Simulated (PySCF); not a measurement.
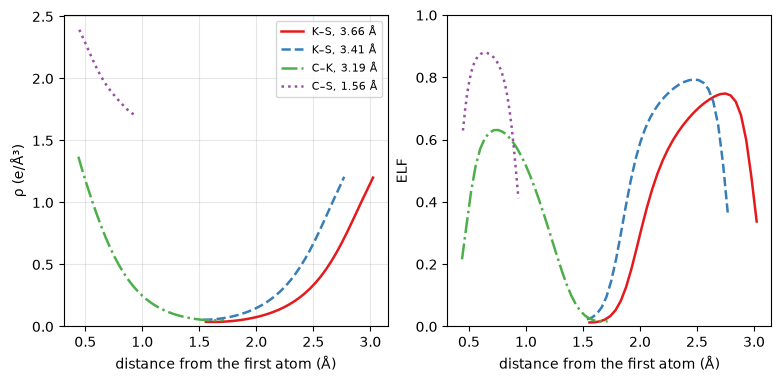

The picture shows: CKS$_{2}$ (charge +1). Electron density and ELF along straight lines between neighbouring atoms. The curves leave out the atomic cores.

Geometry: PBE0-D3(BJ)/def2-SVPD.

Level of theory: wB97M-D3(BJ)/def2-TZVPD, SCF density, gas phase (PySCF).

Input

```
{"job": {"kind": "inter", "xc": "wB97M-D3(BJ)", "basis": "def2-TZVPD", "pairs": false}, "charge": 1, "multiplicity": 1, "parts": [{"atoms": "0-2", "charge": 0, "multiplicity": 1}, {"atoms": "3-3", "charge": 1, "multiplicity": 1}]}
S     -1.629078     0.424548    -0.775187
C     -0.344187    -0.013672    -0.000105
S      0.917686    -0.461998     0.792637
K     -2.418616    -1.235061     2.097744
```

Command:

```sh
OMP_NUM_THREADS=1 python cluster_run.py task.json out
```

Q: What can be read from the curves?

A: K–S (3.66 Å): ρ is about 0.05 e/Å³ halfway, with its minimum of 0.04 e/Å³ about 1.6 Å from K; the ELF is about 0.10 at the midpoint: an ionic contact with no shared pair.
K–S (3.41 Å): the density is about 0.07 e/Å³ at the midpoint; the ELF peaks at about 0.80 in the valence shell of S, 0.9 Å from its nucleus, and is about 0.10 at the midpoint: a closed-shell, largely ionic contact.
C–K (3.19 Å): ρ is about 0.05 e/Å³ halfway; the ELF is about 0 at the midpoint.
C–S (1.56 Å): the density is about 1.8 e/Å³ at the midpoint; the ELF peaks at about 0.90 between the atoms: localised, covalent bonding.

The PySCF run behind this (4 atoms in its input) needed 38 s of wall time on one thread of Arm Neoverse N1, with a peak memory of 0.6 GiB. The host was shared, so the time is rough.
